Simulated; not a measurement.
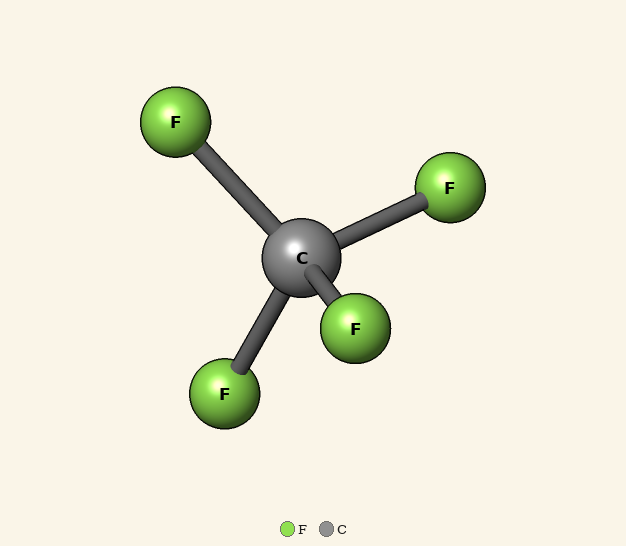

Harmonic vibrations computed with RKS PBE0-D4/def2-TZVP at a stationary point of the same level.

### Is this a minimum or a saddle point?

A minimum: no imaginary frequency, and the lowest mode lies at 435 cm⁻¹.

### How many vibrational modes are there, and where do they lie?

9 modes: 435, 435, 633, 633, 633, 925, 1294, 1294, 1294 cm⁻¹.

Run time: the PBE0-D4/def2-TZVP vibrational analysis behind this (5 atoms in its input) took 28 s of wall time on one NVIDIA H100 GPU, with 4 threads of AMD EPYC 7R13. The host and GPU were shared, and the program was a development build.
